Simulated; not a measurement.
## Quasiparticle gap of PtS2 (1T monolayer)

Wanted: the gap of PtS2 (1T monolayer) with a many-body correction, and the time that it takes.

Program: an electronic-structure code. Level of theory: PBE, then G0W0 on it, plane waves, PAW. Results are calculated unless marked as measured.

## 1. Starting point

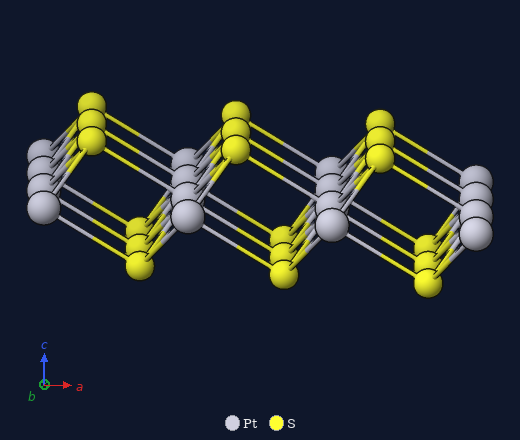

The cell as given, nearly edge on (platinum light grey, sulfur yellow). 3×3×1 cells are drawn. Some periodic images of atoms are drawn too.

The cell holds 3 atoms: 1 Pt and 2 S. Its edges and angles: a = 3.541 Å, b = 3.541 Å, c = 28.200 Å, α = 90.0°, β = 90.0°, γ = 120.0°. Vacuum lies along c.

The structure was relaxed with PBE-D3(BJ). The runs that relaxed it are not among those shown. Spin-orbit coupling is left out unless a step names it. The default PAW set here is soft_2. Its files were made with PBE. The Coulomb interaction is cut off across the vacuum.

## 2. The PBE band structure

Levels along a band path and on the mesh show where this functional puts the band edges.

This step: DFT, PBE, plane waves, PAW.

Input file input.yaml:

```yaml
crystal:
  lattice:
    - [3.5414133322, 0.0, 0.0]
    - [-1.7707066661, 3.066953911, 0.0]
    - [0.0, 0.0, 28.2]
  atoms:
    - { symbol: Pt, position: [0.0, 0.0, 0.5] }
    - { symbol: S, position: [0.3333333333, 0.6666666667, 0.5440360165] }
    - { symbol: S, position: [0.6666666667, 0.3333333333, 0.4559639835] }
  periodic: [true, true, false]
kpoints:
  mp_grid: { grid: [6, 6, 1] }
  band_path:
    path:
      - [0, 0, 0]
      - [0.5, 0, 0]
      - [0.3333333333333, 0.3333333333333, 0]
      - [0, 0, 0]
    npoints: 10
hamiltonian:
  xc: pbe
scf:
  occupations: { method: fermi_dirac, width: 0.02 }
  n_extra_bands: 5
output:
  eigenvalues: true
  write_density: true
  write_potential: true
  elf: true
  volumetric_format: npy
```

On the command line:

```sh
$ dft run input.yaml --threads 4 --pin off --max-ram 17510MiB --backend cpu --events-out ev --progress --plain --runs-dir out
```

Numbers of over 12 decimals in the logs are rounded to 6 here.

The log of the run:

```text
scf.n_extra_bands = 5 over 15 filled bands (N_el = 30.0): the run solves 20 bands
Engine: dft, aarch64-unknown-linux-gnu
Pseudopotentials: kind: paw
Pseudopotential: Pt, paw, valence charge 18, recommended cutoff 420 eV (normal), Pt.paw
Pseudopotential: S, paw, valence charge 6, recommended cutoff 420 eV (normal), S.paw
Functional definition: PBE
  parameter kappa = 0.804
  parameter beta = 0.066725
  exchange = pbe_x(kappa = kappa, mu = beta*pi^2/3)
  correlation = pbe_c(beta = beta)
Crystal: 3 atoms, lattice volume = 306.290 Å³
Basis set: ecut = 420 eV, 5945 PW (Γ)
Bands: 20, of which v1, the nominal top of the filled ones, is band 15 counted from 1 (14 counted from 0)
Symmetry: 12 space group operations
Space group: P-3m1 (ITA 164), of the structure as read, at distance tolerance 6.7e-5 Å
k-points: 7 of 36
Non-local potential: Pt, projectors of the file, l = 0: 3, l = 1: 2, l = 2: 2, l = 3: 1
Non-local potential: S, projectors of the file, l = 0: 2, l = 1: 2, l = 2: 2
PAW form: soft (Blöchl's): semilocal exchange-correlation on the pseudo side does not see the compensation charge
PAW one-centre angular grid: Pt, 590 points (default); XC on 64 Gauss nodes
PAW one-centre angular grid: S, 110 points (default); XC on 64 Gauss nodes
Initial density: superposition of atomic densities (neutral atoms: chi_scale 0, normalization atom), corrected by the library's trained network
Initial wavefunctions: pseudopotential atomic-orbital guess
Functional: x = pbe(κ = 0.804, μ = 0.219515), c = pbe(β = 0.066725)
SCF iter   1: F=—  HF=-14328.245941 eV  |F-HF|=—  |Δ(HF+E_count)|=         —  Δρ=1.20e-3  dr2=3.50e-3  ethr=1.77e-3  ⟨swp⟩=14.9  Hψ=1332  notcnv=0
preconditioner: auto → none  [insulator: Δε(μ)=2.086 eV  Ē_g=9.986 eV  σ=0.020 eV  W_gap=1.00  n_scr=16 (ndim 8)  ℏωp=10.0 eV  f_vac=0.779  D(μ)=0.00/eV (n_scr^D=0)  ε∞_Penn≈2.0]
SCF iter   2: F=—  HF=-14328.246205 eV  |F-HF|=—  |Δ(HF+E_count)|=   2.64e-4  Δρ=7.59e-4  dr2=1.96e-3  ethr=1.17e-5  ⟨swp⟩=4.6  Hψ=454  notcnv=0  defer=7
SCF iter   3: F=—  HF=-14328.246298 eV  |F-HF|=—  |Δ(HF+E_count)|=   9.31e-5  Δρ=4.91e-4  dr2=1.14e-3  ethr=6.53e-6  ⟨swp⟩=3.1  Hψ=290  notcnv=0  defer=7
SCF iter   4: F=—  HF=-14328.246259 eV  |F-HF|=—  |Δ(HF+E_count)|=   3.99e-5  Δρ=1.51e-4  dr2=3.27e-5  ethr=3.79e-6  ⟨swp⟩=2.9  Hψ=209  notcnv=0  defer=7
SCF iter   5: F=—  HF=-14328.246433 eV  |F-HF|=—  |Δ(HF+E_count)|=   1.75e-4  Δρ=3.80e-5  dr2=1.35e-6  ethr=1.09e-7  ⟨swp⟩=3.6  Hψ=327  notcnv=0  defer=7
SCF iter   6: F=—  HF=-14328.246439 eV  |F-HF|=—  |Δ(HF+E_count)|=   5.30e-6  Δρ=1.10e-5  dr2=3.59e-7  ethr=4.51e-9  ⟨swp⟩=3.1  Hψ=302  notcnv=0  defer=7
SCF iter   7: F=-14328.246439 eV  HF=-14328.246439 eV  |F-HF|=3.55e-8  |Δ(HF+E_count)|=   3.03e-8  Δρ=3.48e-6  dr2=4.23e-8  ethr=3.33e-10  ⟨swp⟩=12.7  Hψ=570  notcnv=0
SCF 1 converged in 7 iterations: F = -14328.246439 eV  dr2 = 4.23e-8
  greatest PAW one-centre occupation: 1.000 electrons in one spin orbital (limit 2), on the Pt atom at site 0 (counted from 0), in its partial waves of l = 0
NSCF: frozen V_eff on 31 k-points
WARN: The output density's exchange-correlation potential varies sharply where the density is thin. Do not read a vacuum level from v_tot or v_xc, or from such a field of the output density. On a cell that repeats whose density bears no net charge and no dipole along the vacuum's axis use v_es (v_loc + v_h of the components); under efield.dipole_correction with no amplitude use v_es + v_field, which holds any externa [...]
SCF converged after 7 iterations
Free energy (F): -14328.246439 eV
Harris-Foulkes:  -14328.246439 eV  (|F-HF|=3.55e-8)
Internal energy: -14328.246439 eV  (E = F + TS)
E sigma→0 (E₀):  -14328.246439 eV
Fermi energy:    -5.318832 eV
--- Per-component energies (eV) ---
  E_band       = -807.758741
  E_kinetic    = 849.620008
  E_local      = -47256.722164  (includes V_loc(G=0)·N_el)
  E_nonlocal   = 255.114197
  E_hartree    = 23059.524190
  E_xc         = -455.602127
  E_vxc        = -477.173239  (∫ρ·V_xc dr)
  E_paw        = -10653.850784  (= ΣΔE_a)
  E_vpaw       = -297.628611  (= ΣTr[D̂ρ^β])
  E_aug_tail   = 0.000193  (compensation charges beyond the density's cutoff)
  E_ewald      = 19873.670048
  E_smearing   = -0.000000  (= −TS)
  E_closure    = -0.000000  (closes the sum)
  Σ components = -14328.246439   (vs F -14328.246439, Δ=0.00e0)
--- Band table (eV; the first three rows and the last of 7) ---
  k-point 0: bands = [... 11 lower, -7.1732, -7.0611, -6.5935, -6.5935, -3.1058, -3.1058, -0.9144 (-0.9148°), -0.5601, ... 1 higher]
  k-point 1: bands = [... 11 lower, -8.0824, -6.6567, -6.5251, -6.3704, -4.2806, -3.4435, -0.2274 (-0.2288°), -0.0362, ... 1 higher]
  k-point 2: bands = [... 11 lower, -8.4692, -7.5315, -7.1655, -6.7920, -4.1520, -3.4839, -0.6156, 1.0071, ... 1 higher]
  k-point 6: bands = [... 11 lower, -8.8153, -8.6512, -7.0475, -7.0475, -4.1747, -4.1747, 0.5244, 2.6053, ... 1 higher]
  ° read free of the cell's end (the report's vacuum.weakly_bound_levels)
```

It took 2.8 s on 4 threads of Arm Neoverse V1, shared host; peak memory 0.52 GiB; 8.9 s of CPU time.

Numbers from this step:

- filled bands: 15
- gap: 1.820 eV
- valence top at: k = (0.150, 0.000, 0.000)
- conduction bottom at: k = (0.250, 0.000, 0.000)
- least direct gap: 1.941 eV
- cell height: 28.20 Å
- thickness between outer atoms: 2.484 Å
- ionisation potential (top face): 6.361 eV
- electron affinity (top face): 4.541 eV

Over mesh and path the gap is 1.820 eV, from k = (0.150, 0.000, 0.000) to k = (0.250, 0.000, 0.000). The least direct gap found is 1.941 eV, at k = (0.200, 0.000, 0.000). On the 6×6×1 mesh alone the same run gives 2.082 eV, so that mesh misses an edge of PBE: 2.082 − 1.820 = +0.262 eV. The program's warnings for this run: xc potential rough in thin density.

Electronic bands along the path, in eV, zero at the top of the highest nominally filled band:

```tsv
point	band 12	band 13	band 14	band 15	band 16	band 17	band 18	band 19
Γ	-0.81	-0.70	-0.23	-0.23	3.26	3.26	5.45	5.80
M	-2.11	-1.96	-1.67	-1.42	2.89	3.03	5.53	6.75
K	-2.45	-2.29	-0.69	-0.69	2.19	2.19	6.89	8.97
Γ	-0.81	-0.70	-0.23	-0.23	3.26	3.26	5.45	5.80
```

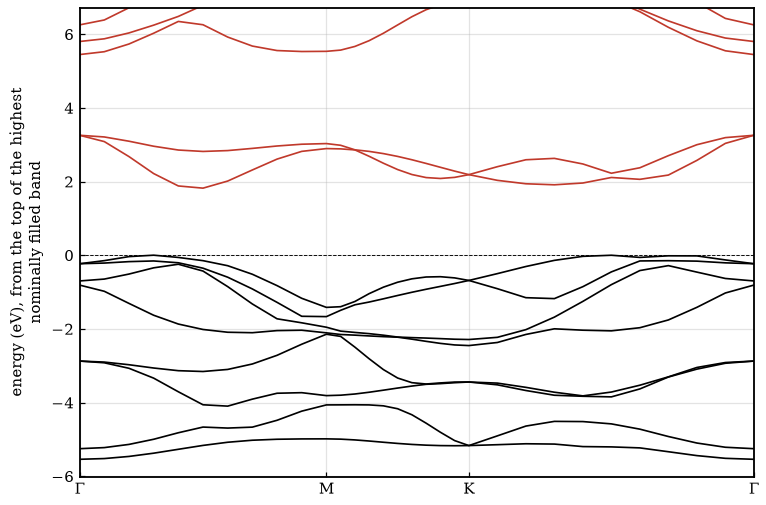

Electronic bands along the path; lines of filled and empty bands in two colours.

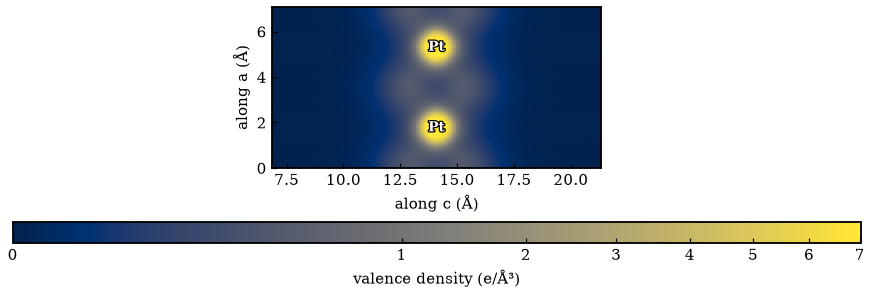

Valence density in the ca plane at fractional y = 0.000, with atoms of Pt within 0.2 Å of it. It is the smooth field of the valence electrons, not physical close to the nuclei. The map starts off the cell's origin, so that atoms lie inside it. The colour scale is stretched toward low values. The far vacuum is left out of the map.

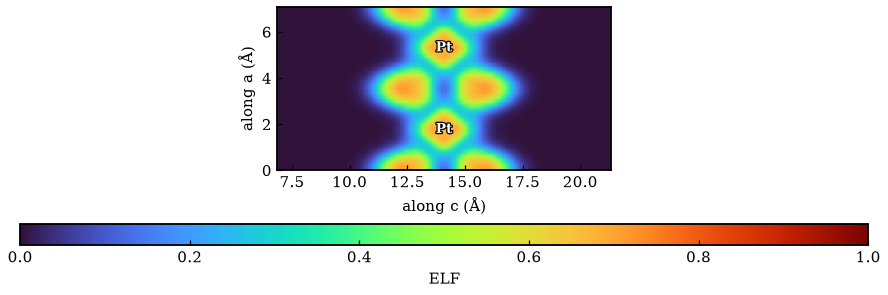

ELF in the ca plane at fractional y = 0.000, with atoms of Pt within 0.2 Å of it. It is the smooth field of the valence electrons, not physical close to the nuclei. The map starts off the cell's origin, so that atoms lie inside it. The far vacuum is left out of the map.

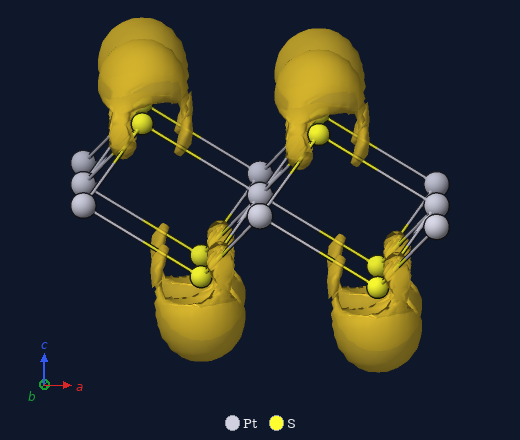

Surface of ELF = 0.85. 2×2×1 cells are drawn.

## 3. The quasiparticle correction

G0W0 replaces the xc potential by a self-energy built once from the orbitals of the start. Levels are corrected in the window of bands that the input names, at points of the mesh.

This step: G0W0 on PBE, plane waves, PAW.

input.yaml, the sections that differ from step 2:

```yaml
kpoints:
  mp_grid: { grid: [6, 6, 1] }
scf:
  occupations: { method: fixed }
  convergence: { dr2_threshold: 1.0e-10 }
gw:
  n_empty_bands: 283
  ecut_chi: 55.0
  qp_bands: [v2, c2]
  qp_kpoints: band_edges
  screening: { model: contour_deformation }
# crystal, hamiltonian: as in step 2
# output: removed
```

The log of the run:

```text
[...]
Crystal: 3 atoms, lattice volume = 306.290 Å³
Basis set: ecut = 420 eV, 5945 PW (Γ)
Bands: 19, of which v1, the nominal top of the filled ones, is band 15 counted from 1 (14 counted from 0)
Symmetry: 12 space group operations
[...]
k-points: 7 of 36
[...]
SCF iter   1: F=—  HF=-14328.244903 eV  |F-HF|=—  |Δ(HF+E_count)|=         —  Δρ=1.19e-3  dr2=3.48e-3  ethr=1.77e-3  ⟨swp⟩=7.9  Hψ=874  notcnv=0  defer=13
[...]
SCF iter   8: F=-14328.246439 eV  HF=-14328.246439 eV  |F-HF|=3.27e-11  |Δ(HF+E_count)|=   1.03e-9  Δρ=2.42e-7  dr2=6.76e-11  ethr=1.00e-12  ⟨swp⟩=15.0  Hψ=1112  notcnv=0
SCF 1 converged in 8 iterations: F = -14328.246439 eV  dr2 = 6.76e-11
[...]
NSCF: frozen V_eff on 7 k-points
G₀W₀ screening: q 1/7
[... further progress lines ...]
SCF converged after 8 iterations
Free energy (F): -14328.246439 eV
[...]
Internal energy: -14328.246439 eV  (E = F + TS)
E sigma→0 (E₀):  -14328.246439 eV
Fermi energy:    -6.362947 eV
[...]
--- Band table (eV; the first three rows and the last of 7) ---
  k-point 0: bands = [... 11 lower, -7.1731, -7.0611, -6.5935, -6.5935, -3.1058, -3.1058, -0.9144, -0.5601]
  k-point 1: bands = [... 11 lower, -8.0823, -6.6567, -6.5250, -6.3704, -4.2805, -3.4435, -0.2273, -0.0362]
  k-point 2: bands = [... 11 lower, -8.4691, -7.5315, -7.1654, -6.7919, -4.1520, -3.4838, -0.6156, 1.0071]
  k-point 6: bands = [... 11 lower, -8.8152, -8.6512, -7.0474, -7.0474, -4.1747, -4.1747, 0.5244, 2.6054]
--- G₀W₀: contour deformation, 6 samples at zero and on the imaginary axis and 1 off it, 36 q-points, 283 empty bands' worth ---
  eigenvalues of the whole cell's RPA ε∞ on this k-mesh (on a slab, of 1 + 4πα/V) = 1.1519, 3.4696, 3.4696; static W/v taken at q = 0 is 0.503870
  gw.qp_kpoints: band_edges: 6 of 7 stored k-points solved, in 1 pass; an edge of the gap read off the rows below is read off those points alone
    valence top: of the k-points left out ik 3 came nearest to being solved in a further pass, in band 15 (counted from 1, as in the quasiparticle table): it holds the edge there only if its correction is more favourable than any solved in that band by at least 1.348 eV; those differ by 0.102 eV
    conduction bottom: of the k-points left out ik 3 came nearest to being solved in a further pass, in band 16 (counted from 1, as in the quasiparticle table): it holds the edge there only if its correction is more favourable than any solved in that band by at least 0.814 eV; those differ by 0.063 eV
    ik  band        ε_KS         Σx   Σc(E_QP)       V_xc       Z   E_QP_lin       E_QP  E_QP is
     0    14     -6.5935   -18.2928     1.7752   -16.3622  0.7179    -6.7496    -6.7489  root
     0    15     -6.5935   -18.2928     1.7752   -16.3622  0.7179    -6.7496    -6.7489  root
     0    16     -3.1058   -16.8861    -3.0973   -20.8476  0.6978    -2.1795    -2.2416  root
     0    17     -3.1058   -16.8861    -3.0973   -20.8476  0.6978    -2.1795    -2.2416  root
     1    14     -6.5250   -20.3722     2.1675   -18.0358  0.7202    -6.6948    -6.6939  root
     1    15     -6.3704   -23.1652     2.8290   -20.1057  0.7176    -6.6026    -6.6009  root
     1    16     -4.2805   -16.2363    -2.6403   -19.6776  0.7309    -3.4572    -3.4795  root
     1    17     -3.4435   -16.3765    -3.0699   -20.3299  0.7074    -2.5188    -2.5600  root
     2    14     -7.1654   -22.7295     2.8774   -19.6350  0.7127    -7.3841    -7.3825  root
     2    15     -6.7919   -22.1997     2.9169   -19.0254  0.7068    -7.0517    -7.0492  root
     2    16     -4.1520   -16.7782    -2.7674   -20.3620  0.7254    -3.3109    -3.3356  root
     2    17     -3.4838   -16.3779    -3.1477   -20.4144  0.7056    -2.5537    -2.5950  root
     4    14     -6.8149   -24.6125     3.3024   -21.0660  0.7095    -7.0611    -7.0590  root
     4    15     -6.3629   -20.7687     2.3987   -18.1472  0.7166    -6.5873    -6.5858  root
     4    16     -4.2518   -15.3916    -2.8236   -19.0198  0.7272    -3.4238    -3.4472  root
     4    17     -4.1367   -16.5923    -2.9033   -20.3449  0.7250    -3.2599    -3.2874  root
     5    14     -7.6222   -22.7172     3.3509   -19.0941  0.6894    -7.8980    -7.8943  root
     5    15     -6.7940   -23.4666     3.0402   -20.1881  0.7115    -7.0342    -7.0322  root
     5    16     -4.1827   -16.0050    -2.8158   -19.6329  0.7243    -3.3459    -3.3706  root
     5    17     -3.6547   -17.1639    -3.2379   -21.2894  0.7098    -2.7292    -2.7671  root
     6    14     -7.0474   -25.6555     3.6213   -21.7795  0.7058    -7.3045    -7.3021  root
     6    15     -7.0474   -25.6555     3.6213   -21.7795  0.7058    -7.3045    -7.3021  root
     6    16     -4.1747   -16.2263    -2.9963   -20.0620  0.7223    -3.3081    -3.3353  root
     6    17     -4.1747   -16.2263    -2.9963   -20.0620  0.7223    -3.3081    -3.3353  root
```

Wall time 56 s (4 threads); peak memory 1.6 GiB.

This step gave:

- bands summed: 298
- plane waves in the screening matrix: 287
- q-points in the mesh: 36
- G0W0 gap over the corrected points: 3.106 eV
- k of the valence top: 0.1667, 0.1667, 0
- k of the conduction bottom: 0, 0.1667, 0
- starting gap on the mesh: 2.082 eV
- Z at the valence top: 0.7166
- Z at the conduction bottom: 0.7309
- least direct G0W0 gap over the corrected points: 3.121 eV

Over 6 of 7 irreducible mesh points the G0W0 gap is 3.106 eV, from k = (0.167, 0.167, 0.000) to k = (0.000, 0.167, 0.000). The PBE gap of this run on the mesh is 2.082 eV. The two states that bound the G0W0 gap lie that far apart at the start, so the correction of the gap is 3.106 − 2.082 = +1.024 eV.

Labels follow the order of the start: v1 is the top filled band, c1 the lowest empty one; levels that stay degenerate share a row, the window can cut a multiplet, doubted levels are not marked in this list, bands outside the window were not corrected, and the list may be a part of the corrected levels. Levels before and after the correction, in eV, zero at the valence-band top of each column:

```tsv
	conduction bottom	valence top
Kohn-Sham	2.08	0.00
G0W0	3.11	0.00
```

```tsv
	level	occupation	energy (eV)
Kohn-Sham	(0 0.167 0) v2	2	-0.162
Kohn-Sham	(0 0.167 0) v1	2	-0.007
Kohn-Sham	(0 0.167 0) c1	0	2.082
Kohn-Sham	(0 0.167 0) c2	0	2.919
Kohn-Sham	(0.167 0.167 0) v2	2	-0.452
Kohn-Sham	(0.167 0.167 0) v1	2	0.000
Kohn-Sham	(0.167 0.167 0) c1	0	2.111
Kohn-Sham	(0.167 0.167 0) c2	0	2.226
G0W0	(0 0.167 0) v2	2	-0.108
G0W0	(0 0.167 0) v1	2	-0.015
G0W0	(0 0.167 0) c1	0	3.106
G0W0	(0 0.167 0) c2	0	4.026
G0W0	(0.167 0.167 0) v2	2	-0.473
G0W0	(0.167 0.167 0) v1	2	0.000
G0W0	(0.167 0.167 0) c1	0	3.139
G0W0	(0.167 0.167 0) c2	0	3.298
```

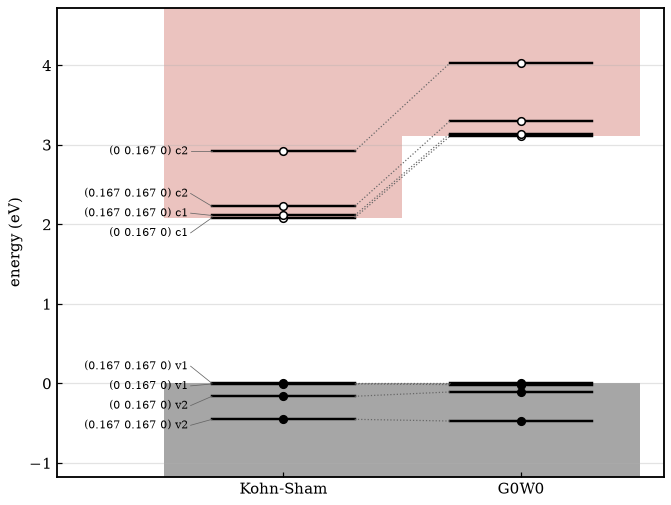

Levels before and after the correction. Shaded: valence and conduction bands. Filled marks are occupied levels, open marks empty ones.

The parts of the quasiparticle energy for the two states that bound the G0W0 gap, in eV on the run's own scale (QP = start + Σx + Σc − Vxc, with Σc at the quasiparticle energy):

```tsv
edge	k	band	start	Σx	Σc	Vxc	Z	QP
valence top	(0.167, 0.167, 0.000)	15	−6.363	−20.769	2.399	−18.147	0.717	−6.586
conduction bottom	(0.000, 0.167, 0.000)	16	−4.280	−16.236	−2.640	−19.678	0.731	−3.479
```

(Continued in part 2 of 2.)

[Paths, hosts, dates, memory and timing lines, banners, echoed tables and standing remarks are left out of the program output.]

[Logs are printed without paths, hosts, clocks, repeated set-up lines and the standing remarks that a program may print on its own settings, such as how far it seeks lower states.]

[Runs of the session that timed out or met a known fault of the program may be left out.]

[Cells called generated may have been cut or substituted from an entry of the Crystallography Open Database or the Materials Project.]

[Hosts, paths, dates, database ids (printed as entryN), source tags and the programs' standing remarks are cut or masked in the printed files.]
